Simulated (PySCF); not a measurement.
# C₄H₇F₃O: a tour of settings

Aim: see how C₄H₇F₃O (`COCCC(F)(F)F`) answers to the choice of functional, basis, grid and SCF options, and what happens with inputs that are wrong on purpose.

Computed with PySCF 2.14.0, with density-fitted response routines of our own, on a single molecule, in the gas phase or a continuum. Atoms are numbered from 0 throughout.

### 1 The molecule as given

15 atoms, charge 0, multiplicity 1; geometry from: GFN2-xTB.

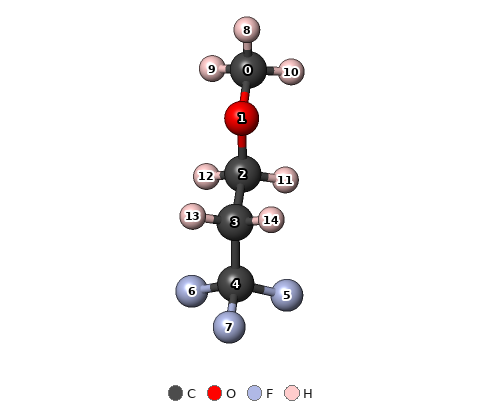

The starting geometry (carbon dark grey, oxygen red, fluorine light blue, hydrogen pink), atoms numbered.

### 2 Ultraviolet spectrum: X3LYP/def2-SVPD in dimethylsulfoxide

Job settings and geometry (Å):

```
{"job": {"kind": "uv", "xc": "X3LYP", "basis": "def2-SVPD", "solvent": "dimethylsulfoxide", "nstates": 12, "ntriplets": 0, "tda": true}, "charge": 0, "multiplicity": 1}
C     -2.578957     0.001610     0.217157
O     -1.359219    -0.605132    -0.130221
C     -0.240578     0.166184     0.227598
C      1.010840    -0.599260    -0.201983
C      2.265704     0.167439     0.149430
F      2.376262     0.397762     1.467168
F      2.318790     1.368521    -0.447308
F      3.376903    -0.487562    -0.215995
H     -3.363085    -0.678907    -0.106341
H     -2.699765     0.967885    -0.287080
H     -2.651051     0.156771     1.300300
H     -0.222453     0.335961     1.315875
H     -0.273709     1.147103    -0.272576
H      0.993973    -0.763268    -1.280112
H      1.041930    -1.567118     0.299728
```

Method: TDA X3LYP/def2-SVPD, vertical, IEF-PCM dimethylsulfoxide (non-equilibrium linear response), core orbitals frozen in the response.

Launch:

```console
$ OMP_NUM_THREADS=1 python probes_run.py task.json out
```

This one command runs all jobs of the session in turn.

The log of the run:

```text
coarse grid: 13032 points
cycle   1  E = -530.5964685216  dE =  1.032e+00  |g| = 9.677e-01  |ddm| = 4.835e+00
cycle   2  E = -530.3847536223  dE =  2.117e-01  |g| = 1.498e+00  |ddm| = 2.219e+00
cycle   3  E = -530.7623963519  dE = -3.776e-01  |g| = 9.576e-02  |ddm| = 1.342e+00
cycle   4  E = -530.7636975658  dE = -1.301e-03  |g| = 5.245e-02  |ddm| = 1.419e-01
cycle   5  E = -530.7642039702  dE = -5.064e-04  |g| = 1.122e-02  |ddm| = 4.973e-02
cycle   6  E = -530.7642228440  dE = -1.887e-05  |g| = 3.422e-03  |ddm| = 1.164e-02
cycle   7  E = -530.7642252863  dE = -2.442e-06  |g| = 2.294e-04  |ddm| = 4.117e-03
final grid: 128456 points
cycle   8  E = -530.8464922520  dE = -5.262e-05  |g| = 7.318e-03  |ddm| = 1.026e-01
cycle   9  E = -530.8464845825  dE =  7.670e-06  |g| = 9.994e-03  |ddm| = 1.712e-02
cycle  10  E = -530.8465027355  dE = -1.815e-05  |g| = 8.129e-04  |ddm| = 8.696e-03
cycle  11  E = -530.8465028706  dE = -1.352e-07  |g| = 1.812e-04  |ddm| = 1.023e-03
cycle  12  E = -530.8465028762  dE = -5.582e-09  |g| = 8.694e-05  |ddm| = 2.176e-04
cycle  13  E = -530.8465028775  dE = -1.263e-09  |g| = 1.332e-05  |ddm| = 7.726e-05
cycle  14  E = -530.8465028775  dE = -3.138e-11  |g| = 2.406e-06  |ddm| = 1.777e-05
converged SCF energy = -530.8465028775

Static polarisability (au): isotropic 74.147, principal 69.883 71.828 80.730

Singlet excitations
state   eV       nm        f      main configurations
  1   6.9557    178.2   0.01901   H->L 0.82, H->L+1 0.16
  2   7.5027    165.3   0.00136   H->L+1 0.80, H->L 0.16
  3   7.8973    157.0   0.05199   H->L+2 0.88, H->L+4 0.08
  4   8.1066    152.9   0.05611   H->L+3 0.94
  5   8.1287    152.5   0.00041   H->L+4 0.76, H->L+5 0.09, H->L+2 0.08
  6   8.6572    143.2   0.00414   H->L+5 0.41, H->L+6 0.40, H->L+4 0.13
  7   8.6916    142.6   0.00628   H->L+6 0.48, H->L+5 0.44
  8   8.7471    141.7   0.00880   H-1->L 0.74, H-1->L+1 0.17
  9   8.9199    139.0   0.02991   H->L+7 0.88
 10   9.1887    134.9   0.03283   H-1->L+1 0.74, H-1->L 0.19
 11   9.4864    130.7   0.00056   H->L+9 0.92
 12   9.4910    130.6   0.00816   H->L+8 0.93
```

It took 34 s on 1 thread of Arm Neoverse V1, shared host; peak memory 0.99 GiB.

Frontier orbitals and where they lie:

```
orbital      eV                        atoms
 HOMO−3  -10.32    C3 20 %, C0 20 %, C2 19 %
 HOMO−2  -10.27    C3 21 %, C2 19 %, C0 11 %
 HOMO−1   -9.19    O1 51 %, C0 14 %, C2 12 %
   HOMO   -7.49    O1 59 %, C2 10 %, C0 10 %
   LUMO    0.52    C2 13 %, C4 12 %, C0 11 %
 LUMO+1    0.88    C0 20 %, F7 11 %, C4 10 %
 LUMO+2    1.42  O1 26 %, H14 10 %, H13 10 %
```

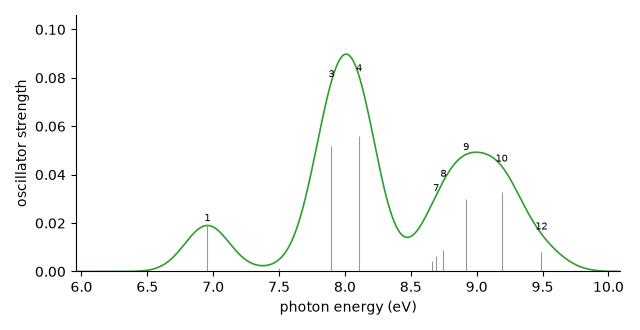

Absorption spectrum from the 12 singlet states computed; above the last one it falls off for lack of states. Lines are broadened to a width of 0.40 eV (Gaussian).

Further results of this job:

```
           property  computed
  dipole moment (D)      2.71
polarisability (Å³)     10.99
 HOMO–LUMO gap (eV)      8.01
      −ε(HOMO) (eV)      7.49
```

### 3 Shielding tensors: revPBE/pcSseg-1

Same as in step 2 but for these lines:

```diff
@@ -1,2 +1,2 @@
-{"job": {"kind": "uv", "xc": "X3LYP", "basis": "def2-SVPD", "solvent": "dimethylsulfoxide", "nstates": 12, "ntriplets": 0, "tda": true}, "charge": 0, "multiplicity": 1}
+{"job": {"kind": "nmr", "xc": "revPBE", "basis": "pcSseg-1", "pop": true}, "charge": 0, "multiplicity": 1}
 C     -2.578957     0.001610     0.217157
```

With the program's defaults for keys left out, this is: GIAO revPBE/pcSseg-1 NMR shielding, non-relativistic, gas phase.

The log of the run:

```text
coarse grid: 13032 points
cycle   1  E = -530.8818635850  dE =  9.799e-01  |g| = 1.040e+00  |ddm| = 3.265e+00
cycle   2  E = -530.3894366274  dE =  4.924e-01  |g| = 2.010e+00  |ddm| = 2.378e+00
cycle   3  E = -531.0604401963  dE = -6.710e-01  |g| = 1.728e-01  |ddm| = 1.812e+00
cycle   4  E = -531.0652283938  dE = -4.788e-03  |g| = 8.956e-02  |ddm| = 1.793e-01
cycle   5  E = -531.0665824336  dE = -1.354e-03  |g| = 2.162e-02  |ddm| = 6.361e-02
cycle   6  E = -531.0666576399  dE = -7.521e-05  |g| = 7.434e-03  |ddm| = 1.896e-02
cycle   7  E = -531.0666693038  dE = -1.166e-05  |g| = 1.313e-03  |ddm| = 6.779e-03
cycle   8  E = -531.0666696096  dE = -3.058e-07  |g| = 2.797e-04  |ddm| = 1.255e-03
final grid: 128456 points
cycle   9  E = -531.1738884937  dE = -7.212e-05  |g| = 1.910e-02  |ddm| = 3.844e-02
cycle  10  E = -531.1737277998  dE =  1.607e-04  |g| = 3.553e-02  |ddm| = 3.306e-02
cycle  11  E = -531.1739557594  dE = -2.280e-04  |g| = 3.300e-03  |ddm| = 2.354e-02
cycle  12  E = -531.1739581214  dE = -2.362e-06  |g| = 4.772e-04  |ddm| = 3.624e-03
cycle  13  E = -531.1739581626  dE = -4.111e-08  |g| = 1.768e-04  |ddm| = 4.798e-04
cycle  14  E = -531.1739581671  dE = -4.569e-09  |g| = 4.146e-05  |ddm| = 1.475e-04
cycle  15  E = -531.1739581674  dE = -2.750e-10  |g| = 1.539e-05  |ddm| = 3.359e-05
converged SCF energy = -531.1739581674

GIAO shielding tensors (ppm)
atom      isotropic    diamagn.    paramagn.     s11        s22        s33       span
  0 C      119.588     243.419    -123.831     87.335     91.437    179.991     92.656
  1 O      297.619     396.414     -98.795    274.793    294.098    323.964     49.171
  2 C      108.943     247.657    -138.714     77.064     87.877    161.888     84.824
  3 C      142.338     249.486    -107.148    121.588    139.614    165.811     44.223
  4 C       44.851     244.979    -200.127     43.830     44.029     46.694      2.864
  5 F      244.801     474.822    -230.021    155.248    250.917    328.238    172.990
  6 F      244.750     475.379    -230.629    155.224    250.803    328.225    173.001
  7 F      233.475     469.259    -235.784    145.648    227.849    326.929    181.281
  8 H       27.744      28.168      -0.425     24.000     25.235     33.996      9.996
  9 H       28.267      29.153      -0.886     24.703     26.014     34.085      9.381
 10 H       28.265      28.938      -0.673     24.699     26.011     34.086      9.387
 11 H       28.047      32.293      -4.246     24.262     28.428     31.451      7.189
 12 H       28.051      32.531      -4.480     24.274     28.429     31.450      7.176
 13 H       29.370      30.816      -1.446     25.902     29.432     32.775      6.873
 14 H       29.368      30.509      -1.141     25.898     29.436     32.770      6.872
```

Wall time 29 s (1 thread of Arm Neoverse V1, shared host); peak memory 0.66 GiB.

Shifts follow as δ = σ(reference) − σ, with reference shieldings (ppm) from runs at the same level and on the same kind of geometry: ¹H TMS 31.77, ¹³C TMS 182.7, ¹⁹F CFCl3 141.2, ¹⁷O H2O 334.0. The references are single molecules in the gas phase, so shifts against H2O, NH3 or PH3 are not on the usual liquid scales. Atoms listed in one row are averaged.

```
      atoms                              environment  σ (ppm)  δ (ppm)
         C4                               CF3 carbon     44.9    137.9
         C2                      sp3 CH2 bonded to O    108.9     73.8
         C0                methyl carbon bonded to O    119.6     63.1
         C3                                  sp3 CH2    142.3     40.4
   H11, H12       hydrogen on an sp3 CH2 bonded to O    28.05     3.72
H8, H9, H10  hydrogen on a methyl carbon bonded to O    28.09     3.67
   H13, H14                   hydrogen on an sp3 CH2    29.37     2.40
         O1                             ether oxygen    297.6     36.4
 F5, F6, F7                  fluorine of a CF3 group    241.0    -99.8
```

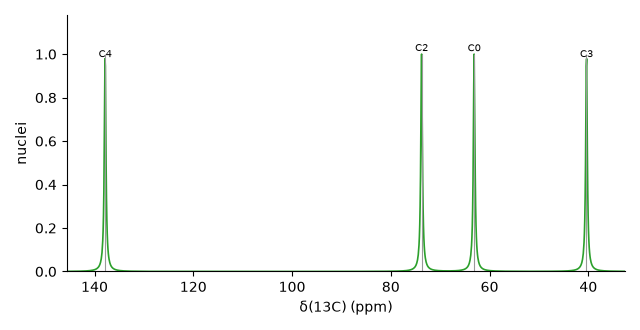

¹³C lines at the computed shifts, without couplings. Lines are broadened to a width of 0.39 ppm (Lorentzian).

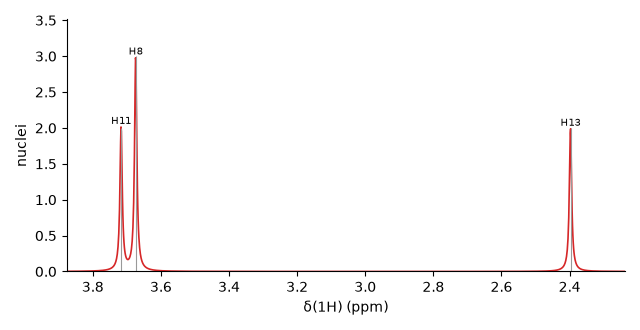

¹H lines at the computed shifts, without couplings. Lines are broadened to a width of 0.01 ppm (Lorentzian).

The run also stored atomic charges by several schemes (e):

```
     atoms  Mulliken    IAO  Hirshfeld  ESP fit
        C0      0.02  -0.20      -0.02    -0.14
        O1     -0.49  -0.37      -0.13    -0.35
        C2      0.07  -0.05       0.01     0.39
        C3     -0.24  -0.31      -0.08    -0.44
        C4      0.68   0.77       0.25     0.59
F5, F6, F7     -0.24  -0.27      -0.09    -0.20
```

Hirshfeld charges:

C0 -0.02; O1 -0.13; C2 0.01; C3 -0.08; C4 0.25; F5 -0.09; F6 -0.09; F7 -0.09; H8 0.05; H9 0.03; H10 0.03; H11 0.02; H12 0.02; H13 0.05; H14 0.05

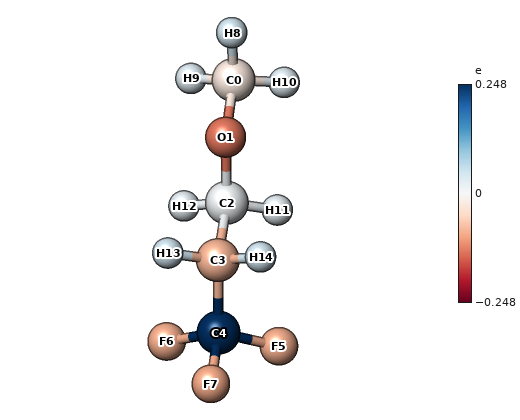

Hirshfeld charges, as colours on the atoms.

Mayer bond orders: C0–O1 0.95, O1–C2 0.94, C2–C3 1.02, C3–C4 1.02, C4–F5 1.02, C4–F6 1.02, C4–F7 1.04.

### 4 TDDFT and polarisability: LDA/pcSseg-0

Same as in step 3 but for these lines:

```diff
@@ -1,2 +1,2 @@
-{"job": {"kind": "nmr", "xc": "revPBE", "basis": "pcSseg-1", "pop": true}, "charge": 0, "multiplicity": 1}
+{"job": {"kind": "uv", "xc": "LDA", "basis": "pcSseg-0", "nstates": 1, "ntriplets": 0, "tda": true, "max_iter": 1, "scf": {"level_shift": 2.0, "max_cycle": 88}}, "charge": 0, "multiplicity": 1}
 C     -2.578957     0.001610     0.217157
```

With the program's defaults for keys left out, this is: TDA LDA/pcSseg-0, vertical, gas phase, core orbitals frozen in the response.

The log of the run:

```text
final grid: 128456 points
cycle   1  E = -525.6631626853  dE =  1.469e+00  |g| = 1.612e+00  |ddm| = 3.446e+00
cycle   2  E = -526.2073480371  dE = -5.442e-01  |g| = 5.645e-01  |ddm| = 1.130e+00
cycle   3  E = -526.2843780167  dE = -7.703e-02  |g| = 3.110e-01  |ddm| = 4.655e-01
cycle   4  E = -526.3068538335  dE = -2.248e-02  |g| = 2.256e-01  |ddm| = 2.787e-01
cycle   5  E = -526.3182706255  dE = -1.142e-02  |g| = 1.666e-01  |ddm| = 1.878e-01
cycle   6  E = -526.3241473028  dE = -5.877e-03  |g| = 1.269e-01  |ddm| = 1.342e-01
cycle   7  E = -526.3274085077  dE = -3.261e-03  |g| = 9.757e-02  |ddm| = 9.918e-02
cycle   8  E = -526.3292535007  dE = -1.845e-03  |g| = 7.640e-02  |ddm| = 7.167e-02
cycle   9  E = -526.3303429135  dE = -1.089e-03  |g| = 6.005e-02  |ddm| = 5.455e-02
cycle  10  E = -526.3309844331  dE = -6.415e-04  |g| = 4.829e-02  |ddm| = 4.128e-02
[... 34 cycles left out ...]
cycle  45  E = -526.3321206132  dE = -3.093e-09  |g| = 1.144e-04  |ddm| = 9.102e-05
cycle  46  E = -526.3321206155  dE = -2.286e-09  |g| = 9.853e-05  |ddm| = 7.811e-05
cycle  47  E = -526.3321206172  dE = -1.701e-09  |g| = 8.490e-05  |ddm| = 6.731e-05
cycle  48  E = -526.3321206185  dE = -1.261e-09  |g| = 7.315e-05  |ddm| = 5.816e-05
cycle  49  E = -526.3321206194  dE = -9.535e-10  |g| = 6.296e-05  |ddm| = 5.038e-05
cycle  50  E = -526.3321206201  dE = -6.992e-10  |g| = 5.444e-05  |ddm| = 4.328e-05
cycle  51  E = -526.3321206206  dE = -5.159e-10  |g| = 4.698e-05  |ddm| = 3.728e-05
cycle  52  E = -526.3321206210  dE = -3.937e-10  |g| = 4.042e-05  |ddm| = 3.222e-05
cycle  53  E = -526.3321206213  dE = -2.927e-10  |g| = 3.497e-05  |ddm| = 2.787e-05
cycle  54  E = -526.3321206215  dE = -2.159e-10  |g| = 3.025e-05  |ddm| = 2.412e-05
level shift removed, Fock matrix diagonalised once more
converged SCF energy = -526.3321206215

Static polarisability (au): isotropic 44.546, principal 39.766 40.105 53.766

Singlet excitations
state   eV       nm        f      main configurations
  1   7.0417    176.1   0.11801   H->L 0.96
```

Wall time 25 s (1 thread of Arm Neoverse V1, shared host); peak memory 0.53 GiB.

Why it failed: The SCF converged, but the response equations did not within 1 iteration. The remedy is to allow more iterations. Numbers from the part that failed are no properties of the molecule.

### 5 Chemical shifts: KT2/pcSseg-1

Same as in step 4 but for these lines:

```diff
@@ -1,2 +1,2 @@
-{"job": {"kind": "uv", "xc": "LDA", "basis": "pcSseg-0", "nstates": 1, "ntriplets": 0, "tda": true, "max_iter": 1, "scf": {"level_shift": 2.0, "max_cycle": 88}}, "charge": 0, "multiplicity": 1}
+{"job": {"kind": "nmr", "xc": "KT2", "basis": "pcSseg-1", "pop": true, "scf": {"guess": "vsap"}}, "charge": 0, "multiplicity": 1}
 C     -2.578957     0.001610     0.217157
```

With the program's defaults for keys left out, this is: GIAO KT2/pcSseg-1 NMR shielding, non-relativistic, gas phase.

The log of the run:

```text
final grid: 128456 points
cycle   1  E = -534.9005661726  dE =  2.815e+00  |g| = 3.942e+00  |ddm| = 1.144e+01
cycle   2  E = -507.4784762214  dE =  2.742e+01  |g| = 1.007e+01  |ddm| = 1.338e+01
cycle   3  E = -529.6139930169  dE = -2.214e+01  |g| = 4.910e+00  |ddm| = 8.134e+00
cycle   4  E = -538.2551876176  dE = -8.641e+00  |g| = 1.684e+00  |ddm| = 5.849e+00
cycle   5  E = -538.8068879497  dE = -5.517e-01  |g| = 9.973e-01  |ddm| = 1.866e+00
cycle   6  E = -538.9557565288  dE = -1.489e-01  |g| = 3.318e-01  |ddm| = 8.014e-01
cycle   7  E = -538.9756787619  dE = -1.992e-02  |g| = 1.440e-01  |ddm| = 3.881e-01
cycle   8  E = -538.9798531469  dE = -4.174e-03  |g| = 3.627e-02  |ddm| = 1.085e-01
cycle   9  E = -538.9800754740  dE = -2.223e-04  |g| = 9.365e-03  |ddm| = 2.918e-02
cycle  10  E = -538.9800916345  dE = -1.616e-05  |g| = 3.607e-03  |ddm| = 8.705e-03
cycle  11  E = -538.9800942215  dE = -2.587e-06  |g| = 7.590e-04  |ddm| = 2.805e-03
cycle  12  E = -538.9800943066  dE = -8.512e-08  |g| = 4.007e-04  |ddm| = 8.611e-04
cycle  13  E = -538.9800943340  dE = -2.733e-08  |g| = 5.762e-05  |ddm| = 2.874e-04
cycle  14  E = -538.9800943343  dE = -3.129e-10  |g| = 4.247e-05  |ddm| = 6.491e-05
cycle  15  E = -538.9800943345  dE = -2.506e-10  |g| = 2.272e-05  |ddm| = 3.696e-05
converged SCF energy = -538.9800943345

GIAO shielding tensors (ppm)
atom      isotropic    diamagn.    paramagn.     s11        s22        s33       span
  0 C      123.021     244.691    -121.670     91.009     94.458    183.596     92.587
  1 O      300.243     396.997     -96.754    276.373    296.504    327.853     51.480
  2 C      112.844     248.665    -135.821     80.759     92.085    165.688     84.929
  3 C      146.179     251.025    -104.846    125.157    143.860    169.520     44.364
  4 C       51.137     245.880    -194.743     49.718     49.883     53.810      4.092
  5 F      242.643     476.194    -233.551    152.593    246.090    329.245    176.652
  6 F      242.593     476.727    -234.134    152.580    245.966    329.234    176.654
  7 F      231.508     470.730    -239.222    143.330    222.002    329.192    185.862
  8 H       27.575      28.072      -0.496     23.804     25.015     33.907     10.102
  9 H       28.128      29.169      -1.041     24.545     25.837     34.004      9.459
 10 H       28.126      28.938      -0.812     24.540     25.834     34.005      9.465
 11 H       27.913      32.296      -4.384     24.101     28.333     31.303      7.202
 12 H       27.916      32.537      -4.621     24.113     28.334     31.302      7.189
 13 H       29.218      30.741      -1.523     25.705     29.153     32.797      7.092
 14 H       29.217      30.419      -1.202     25.701     29.157     32.792      7.091
```

It took 32 s on 1 thread of Arm Neoverse V1, shared host; peak memory 0.66 GiB.

This run: δ C4 134.5, C2 72.8, C0 62.6, C3 39.4, H11 3.71, H8 3.68 ppm (means over like atoms).

### 6 Chemical shifts: PBE/pcSseg-1

Same as in step 5 but for these lines:

```diff
@@ -1,2 +1,2 @@
-{"job": {"kind": "nmr", "xc": "KT2", "basis": "pcSseg-1", "pop": true, "scf": {"guess": "vsap"}}, "charge": 0, "multiplicity": 1}
+{"job": {"kind": "nmr", "xc": "PBE", "basis": "pcSseg-1", "pop": true}, "charge": 0, "multiplicity": 1}
 C     -2.578957     0.001610     0.217157
```

Method: GIAO PBE/pcSseg-1 NMR shielding, non-relativistic, gas phase.

The log of the run:

```text
coarse grid: 13032 points
cycle   1  E = -530.4914721061  dE =  9.850e-01  |g| = 1.044e+00  |ddm| = 3.265e+00
cycle   2  E = -529.9807780882  dE =  5.107e-01  |g| = 2.037e+00  |ddm| = 2.445e+00
cycle   3  E = -530.6720736774  dE = -6.913e-01  |g| = 1.818e-01  |ddm| = 1.876e+00
cycle   4  E = -530.6774098076  dE = -5.336e-03  |g| = 9.175e-02  |ddm| = 1.861e-01
cycle   5  E = -530.6788172149  dE = -1.407e-03  |g| = 2.246e-02  |ddm| = 6.416e-02
cycle   6  E = -530.6788981956  dE = -8.098e-05  |g| = 7.723e-03  |ddm| = 1.949e-02
cycle   7  E = -530.6789107159  dE = -1.252e-05  |g| = 1.390e-03  |ddm| = 7.034e-03
cycle   8  E = -530.6789110547  dE = -3.387e-07  |g| = 2.805e-04  |ddm| = 1.297e-03
final grid: 128456 points
cycle   9  E = -530.7840224705  dE = -4.701e-05  |g| = 1.998e-02  |ddm| = 3.486e-02
cycle  10  E = -530.7838463034  dE =  1.762e-04  |g| = 3.745e-02  |ddm| = 3.359e-02
cycle  11  E = -530.7840959278  dE = -2.496e-04  |g| = 3.203e-03  |ddm| = 2.340e-02
cycle  12  E = -530.7840981956  dE = -2.268e-06  |g| = 4.862e-04  |ddm| = 3.521e-03
cycle  13  E = -530.7840982287  dE = -3.307e-08  |g| = 2.123e-04  |ddm| = 4.634e-04
cycle  14  E = -530.7840982352  dE = -6.520e-09  |g| = 3.749e-05  |ddm| = 1.410e-04
cycle  15  E = -530.7840982355  dE = -2.653e-10  |g| = 1.199e-05  |ddm| = 3.340e-05
converged SCF energy = -530.7840982355

GIAO shielding tensors (ppm)
atom      isotropic    diamagn.    paramagn.     s11        s22        s33       span
  0 C      118.713     243.856    -125.143     85.716     89.789    180.633     94.917
  1 O      299.593     396.466     -96.873    276.219    295.356    327.204     50.985
  2 C      107.663     247.823    -140.160     74.929     86.092    161.968     87.039
  3 C      141.670     249.930    -108.260    120.229    138.930    165.851     45.622
  4 C       42.503     245.040    -202.537     41.426     41.628     44.455      3.028
  5 F      241.814     474.979    -233.165    151.342    248.694    325.407    174.065
  6 F      241.762     475.535    -233.773    151.320    248.575    325.392    174.072
  7 F      230.444     469.373    -238.929    141.756    225.325    324.252    182.497
  8 H       27.578      28.066      -0.488     23.817     25.057     33.862     10.045
  9 H       28.122      29.057      -0.935     24.520     25.869     33.976      9.455
 10 H       28.120      28.845      -0.726     24.516     25.867     33.977      9.461
 11 H       27.899      32.173      -4.274     24.137     28.260     31.300      7.163
 12 H       27.903      32.402      -4.499     24.149     28.261     31.299      7.150
 13 H       29.220      30.697      -1.476     25.741     29.257     32.663      6.922
 14 H       29.218      30.391      -1.173     25.737     29.261     32.658      6.921
```

It took 29 s on 1 thread of Arm Neoverse V1, shared host; peak memory 0.66 GiB.

In short: δ C4 140.1, C2 75.0, C0 63.9, C3 41.0, H11 3.74, H8 3.70 ppm (means over like atoms).

### 7 Comparing the runs: NMR shifts

Shifts (ppm) of some atoms, chosen among heavy atoms and hydrogens apart, means over like atoms, with basis size and wall time:

```
            run     C4    C2    C3   H11    H8    O1      F5  functions  time
revPBE/pcSseg-1  137.9  73.8  40.4  3.72  3.67  36.4   -99.8        171  29 s
   KT2/pcSseg-1  134.5  72.8  39.4  3.71  3.68  32.1  -107.5        171  32 s
   PBE/pcSseg-1  140.1  75.0  41.0  3.74  3.70  36.7  -100.3        171  29 s
```

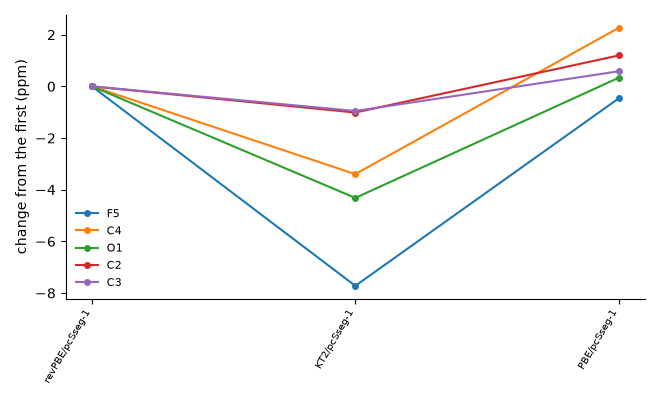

How the most sensitive atoms move from run to run.

### 8 What came out

```
                                  quantity                                            value
          lowest singlet (X3LYP/def2-SVPD)                      6.96 eV (178 nm), f = 0.019
  brightest single state of those computed                      state 4, 8.11 eV, f = 0.056
  ¹³C shifts against TMS (revPBE/pcSseg-1)                      137.9, 73.8, 63.1, 40.4 ppm
   ¹H shifts against TMS (revPBE/pcSseg-1)                             3.72, 3.67, 2.40 ppm
  ¹⁷O shifts against H2O (revPBE/pcSseg-1)                                         36.4 ppm
¹⁹F shifts against CFCl3 (revPBE/pcSseg-1)                                        -99.8 ppm
                  range of the shift of F5                              -107.5 to -99.8 ppm
             property runs in this session  5, of which 1 failed and 0 gave unsound results
```

Single values in the summary come from the first run of each kind that ended normally (X3LYP/def2-SVPD; revPBE/pcSseg-1), which need not be the best level. The lowest singlet, at 6.96 eV, is HOMO→LUMO 0.82, HOMO→LUMO+1 0.16 and is weak; of the 12 states computed, the strongest absorption comes from state 4 at 8.11 eV. H11, H12 (mean) (hydrogen on an sp3 CH2 bonded to O) lies farthest downfield among hydrogen, at 3.72 ppm; its carbon carries O, which withdraws density. At revPBE/pcSseg-1: Shielding is most anisotropic at F5, F6, F7 (span 176 ppm, paramagnetic term -232 ppm). In ppm, F5 (with its like atoms) moves most: its shift spreads over 7.7 ppm, from -107.5 (KT2/pcSseg-1) to -99.8 (revPBE/pcSseg-1). Most of that comes from the computed reference, not from the atom's own shielding.
